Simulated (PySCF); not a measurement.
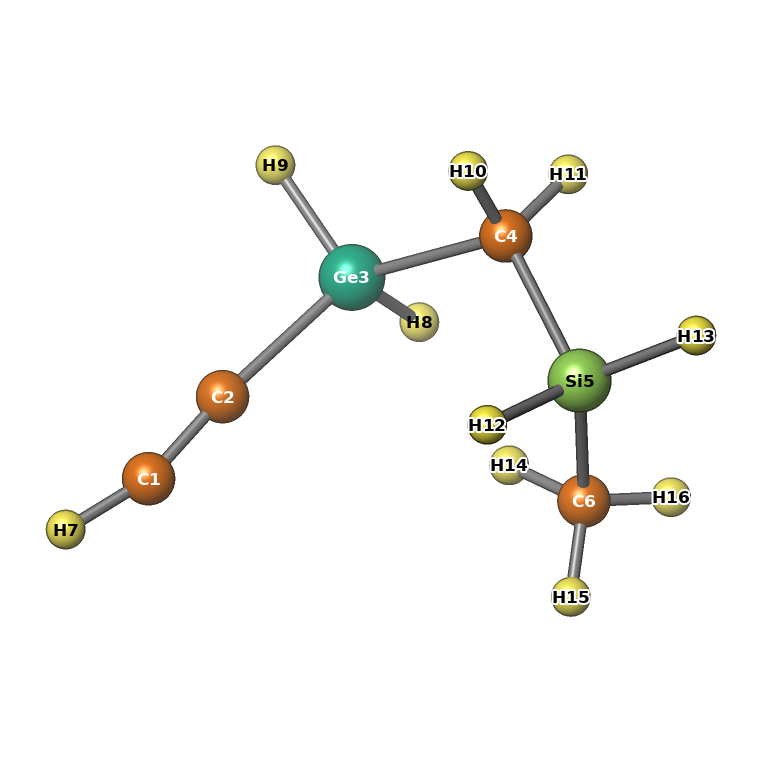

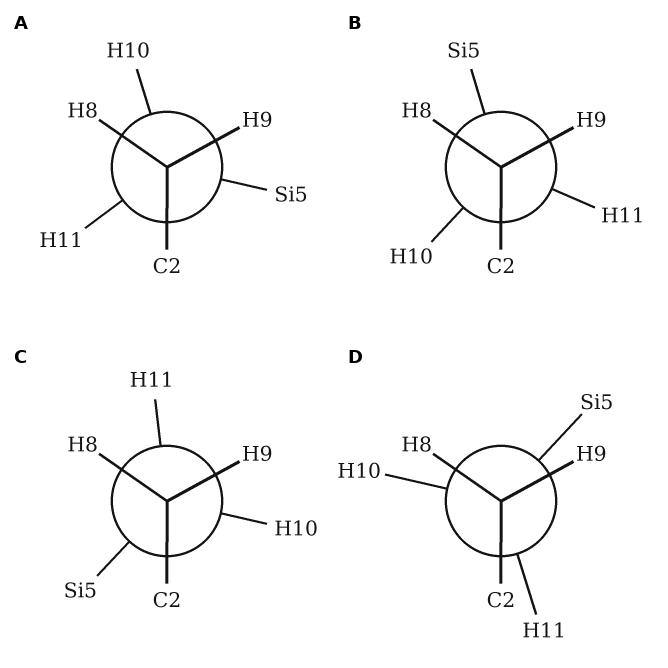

Atoms fade into the background with distance from the viewer. Bonds that would overlap in a projection are set slightly apart. Geometry: a frame of a GFN2-xTB molecular-dynamics simulation, not a minimum.

Which Newman projection shows the view along Ge3–C4, with Ge3 in front?

C. The torsion angle C2–Ge3–C4–Si5 is 43°, synclinal (gauche).

Cost: the PBE0/pcSseg-1 NMR shielding run behind this (16 atoms in its input) took 1.7 min of wall time on one thread (processor not recorded).
